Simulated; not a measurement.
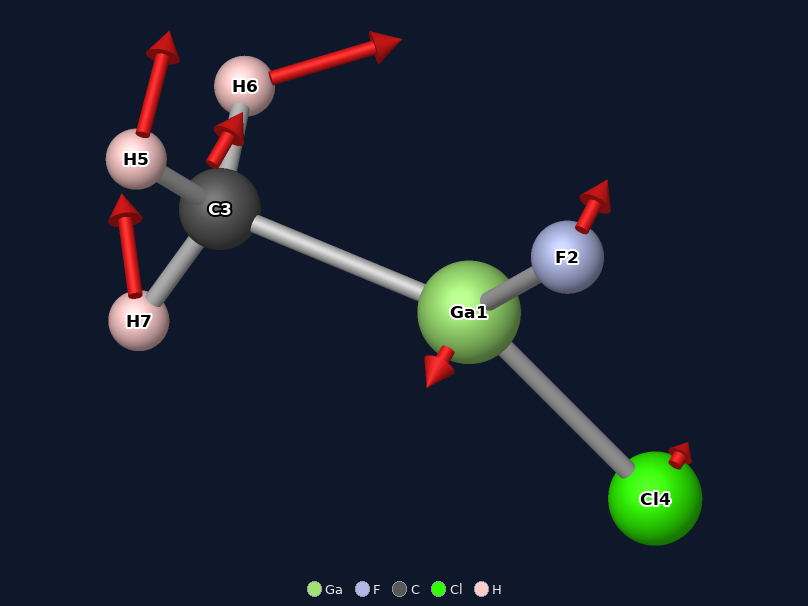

The arrows show one normal mode. Harmonic vibrations computed with RKS PBE0-D4/def2-TZVP at a stationary point of the same level.

**Describe the motion.**

A torsion or out-of-plane motion in which bond lengths and bond angles hardly change.

**Estimate its harmonic wavenumber.**

159 cm⁻¹; it is mode 3 of 15 counted from the lowest.

The PBE0-D4/def2-TZVP vibrational analysis behind this (7 atoms in its input) needed 54 s on 4 threads of Arm Neoverse V2. The host was shared with other jobs. The program was a development build.
